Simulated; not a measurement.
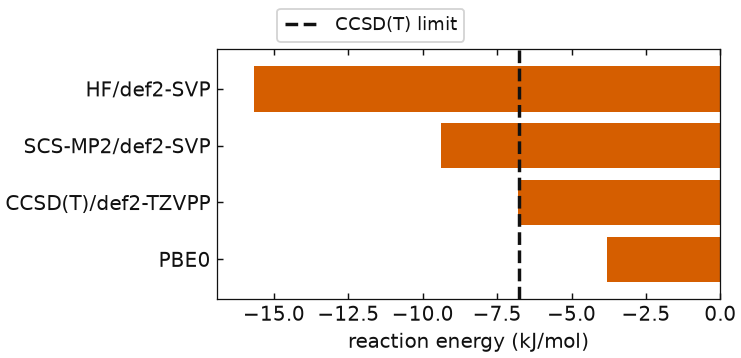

Electronic reaction energy of CH₃BrOSi (CO[Si]Br) [singlet] + SiH₄O (O[SiH3]) → Si₂H₃OBr ([SiH3]O[Si]Br) [singlet] + CH₄O (CO) (SMILES in brackets) at several levels (functionals in def2-TZVPP unless a basis is named), isolated molecules at PBE0-D4 triple-zeta geometries, minima by their frequencies, no zero-point or thermal terms. The line is frozen-core CCSD(T) at the basis limit (MP2 extrapolated from triple and quadruple zeta, plus CCSD(T) less MP2 in a smaller set). The distance of HF/def2-SVP, SCS-MP2/def2-SVP and CCSD(T)/def2-TZVPP to the limit includes basis error.

Question: Which level comes closest to the line (CCSD(T) limit), and which misses most?

Answer: Closest CCSD(T)/def2-TZVPP (−6.8 kJ/mol), against −6.8 kJ/mol; farthest HF/def2-SVP (−15.7 kJ/mol).

Question: What range do the values span, the line included?

Answer: From −15.7 kJ/mol (HF/def2-SVP) to −3.8 kJ/mol (PBE0).

Caveats: no scalar relativity up to krypton; outer-core shells are correlated without core-valence functions, which makes the correlated values less sure; one conformer of each flexible molecule.
